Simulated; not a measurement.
```sh
dft run in.yaml --threads 2 --pin off --events-out ev --progress --plain --max-ram 4352MiB
```

```yaml
crystal:
  periodic: [false, false, false]
  atoms:
    - {symbol: O, position_ang: [-0.749521, -1.970865, -0.101239]}
    - {symbol: Si, position_ang: [0.448222, 1.562250, 0.624054]}
    - {symbol: S, position_ang: [-0.650610, 1.156764, -1.053374]}
    - {symbol: H, position_ang: [-0.866651, -1.132927, -0.594522]}
    - {symbol: H, position_ang: [-0.230463, -1.648330, 0.644331]}
    - {symbol: H, position_ang: [0.550322, 0.141964, 1.299959]}
basis:
  gaussian: {orbitals: "def2-TZVPPD.json"}
total_charge: -1
hamiltonian: {xc: pbe, dispersion: d4}
```

Work out the structure from the coordinates.

Formula H3OSSi(-). Judged by distances it falls into 2 fragments: H2O, HSSi. This geometry has Cs symmetry. All atoms lie on one plane. Coordination: 1 O bent; 1 Si bent.

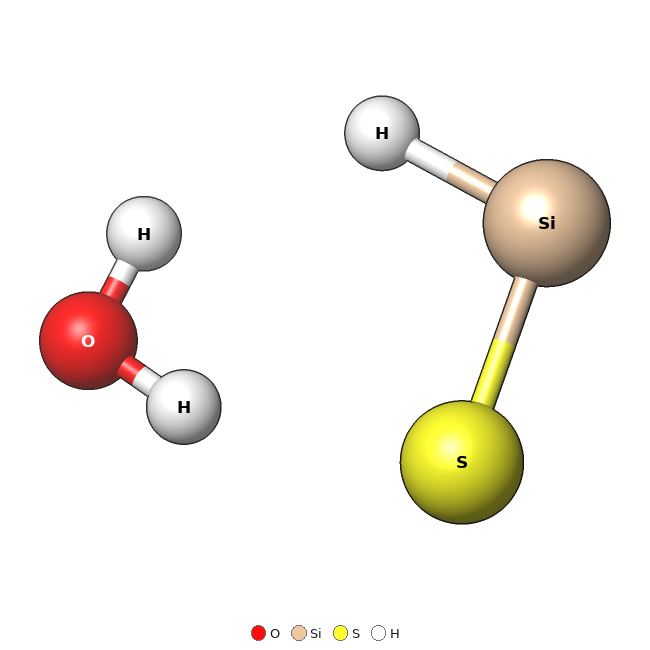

Cost: the PBE-D4/def2-TZVPPD run behind this (6 atoms in its input) needed 1.6 s on 2 threads of Arm Neoverse V2. The host was shared, and the program was a development build.
